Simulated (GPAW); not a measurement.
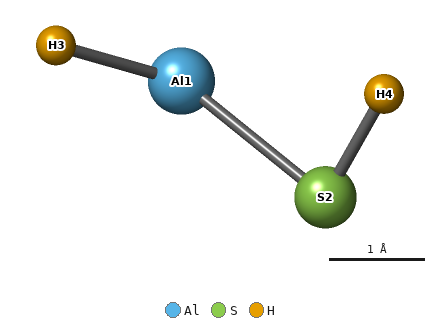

Figure 1. The structure as given in the input (ball-and-stick view, seen at a tilt; atoms are numbered from 1 in the order of the input). Sticks mark near contacts.

**AlH₂S: property calculation**

System: AlH₂S, multiplicity 2.
Method: RPBE/dzp, UKS, dispersion TS, scalar-relativistic datasets (GPAW 26.7.0).

The atoms were displaced at random from an optimised geometry.

**The input (sp.py)**
```python
import numpy as np
from ase import Atoms
from ase.calculators.vdwcorrection import vdWTkatchenko09prl
from ase.units import Bohr, Debye
from gpaw import GPAW
from gpaw.analyse.hirshfeld import HirshfeldPartitioning
from gpaw.analyse.vdwradii import vdWradii
from gpaw.mpi import world

# Atomic positions
positions_bohr = np.array(
              [[  0.087362,  -1.952433,  -0.591700],
               [  1.760301,   1.890616,  -0.184951],
               [ -1.509356,  -2.974185,   1.754671],
               [ -0.362412,   3.090936,  -1.039835]])
atoms = Atoms(['Al', 'S', 'H', 'H'], positions=positions_bohr * Bohr)
atoms.set_cell([13.0, 13.0, 13.0])
atoms.center()
atoms.set_initial_magnetic_moments([1 / len(atoms)] * len(atoms))

# Calculator
calc = GPAW(mode='lcao',
            basis='dzp',
            h=0.18,
            xc='RPBE',
            occupations={'name': 'fermi-dirac', 'width': 0.0, 'fixmagmom': True},
            maxiter=150,
            poissonsolver={'name': 'MomentCorrectionPoissonSolver', 'poissonsolver': 'fast', 'moment_corrections': 9},
            symmetry='off',
            legacy_gpaw=True,
            txt='mol.txt')
atoms.calc = vdWTkatchenko09prl(HirshfeldPartitioning(calc), vdWradii(atoms.get_chemical_symbols(), 'PBE', world=world))

energy = atoms.get_potential_energy()
print(f'Energy: {energy:.5f} eV')
forces = atoms.get_forces()
print('Forces (eV/Ang)')
for symbol, f in zip(atoms.symbols, forces):
    print(f'{symbol:2} {f[0]:9.4f} {f[1]:9.4f} {f[2]:9.4f}')
dipole = calc.get_dipole_moment(atoms) / Debye
print(f'Dipole                  {np.linalg.norm(dipole):.3f} D')
hirshfeld = HirshfeldPartitioning(calc)
charges = hirshfeld.get_charges()
volumes = hirshfeld.get_effective_volume_ratios()
for symbol, q, v in zip(atoms.symbols, charges, volumes):
    print(f'{symbol:2} charge {q:7.3f}  volume ratio {v:6.3f}')
```

Command:
```bash
python3 -u sp.py | tee sp.out
```

**What the program printed**
```
Energy: -12.17501 eV
Forces (eV/Ang)
Al   -0.2288   -0.6373   -0.4118
S     0.6486    0.9441    0.1691
H    -0.2510   -0.1658    0.3095
H    -0.1601   -0.1497   -0.0299
Dipole                  0.948 D
Al charge   0.291  volume ratio  0.854
S  charge  -0.175  volume ratio  1.015
H  charge  -0.158  volume ratio  0.865
H  charge   0.041  volume ratio  0.774
```

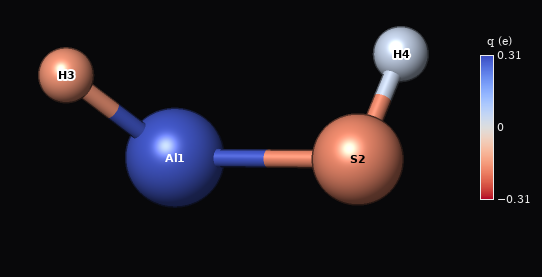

Figure 2. Hirshfeld charges, as the colour of each atom (ball-and-stick view, seen on its broad side; atoms are numbered from 1 in the order of the input). By element: Al +0.29, S −0.17 and H −0.16 to +0.04 e.

**Summary**

- outcome: converged
- energy relative to the program's reference atoms: −12.1750 eV
- dispersion energy: −0.007579 hartree
- basis functions: 36
- largest force: 1.158 eV/Å
- dipole moment: 0.95 D
- hardware: 1 thread of Arm Neoverse V2, 24 GiB of memory available, shared host
- wall time: 27 s
- peak memory: 1.3 GiB
